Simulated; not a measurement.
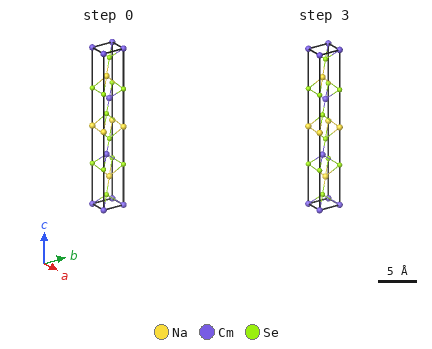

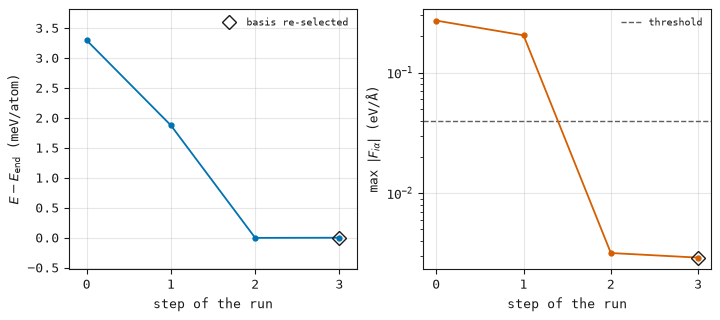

First and last geometry of a relaxation of solid NaCmSe$_{2}$ (built on the NaFeO2 type) (coarse preliminary run), with the history of the run. A ball-and-stick model of the conventional cell (3 times the calculation's cell), seen slightly off an axis. Lengths and directions refer to the drawn axes.

Case: volume 28.072 Å^3/atom.

The calculation used DFT PBE, scalar-relativistic, plane waves, PAW.

Input
```yaml
crystal:
  lattice:
    - [2.124127152, 1.226365383, 7.1843695027]
    - [-2.124127152, 1.226365383, 7.1843695027]
    - [0.0, -2.452730766, 7.1843695027]
  atoms:
    - { symbol: Na, position: [0.5, 0.5, 0.5] }
    - { symbol: Cm, position: [0.0, 0.0, 0.0], spin: 7.38 }
    - { symbol: Se, position: [0.2591792312, 0.2591792312, 0.2591792312] }
    - { symbol: Se, position: [0.7408207688, 0.7408207688, 0.7408207688] }
basis:
  ecutwfc: 420
  ecutrho_ratio: 4
kpoints:
  mp_grid: { grid: [6, 6, 6] }
hamiltonian:
  xc: pbe
scf:
  occupations: { method: gaussian, width: 0.05 }
output:
  forces: true
  stress: true
  eigenvalues: true
  populations: true
magnetization:
  spin_polarized: true
relax:
  f_tol: 0.04
  max_steps: 40
  cell: { stress_tol: 0.4, fix: [volume] }
```

Question: Did the run converge, and what did it change?

Answer: It converged. The largest moves relative to the cell, 0.045 Å, are those of Se3 and Se4. Se3 goes along −c. Na and Cm stay in place. The drawn cell changes at constant volume: a = b 4.248 → 4.267 Å (+0.5 %), c 21.553 → 21.359 Å (−0.9 %). Among the contacts that change: Na1–Se3 3.161 → 3.130 Å, Cm2–Se3 2.928 → 2.954 Å. The space group stays R-3m (No. 166). The energy falls by 3.3 meV per atom in 2 accepted moves (3 points after the start). The largest force component goes from 0.27 to 0.0029 eV/Å. Pressure: −0.35 GPa at the start and −1.10 GPa at the end. The SCF was repeated once at an unchanged geometry on a basis and grid sized afresh for the cell, which shifted the energy by less than 0.05 meV per atom at most. The run may lie on a higher electronic state than the lowest, so the end point isn't shown to be the ground-state structure.

Timing: the PBE fixed-volume relaxation behind this (4 atoms in its input) took 59 s (wall time) on 2 threads (processor not recorded). The program was a development build.
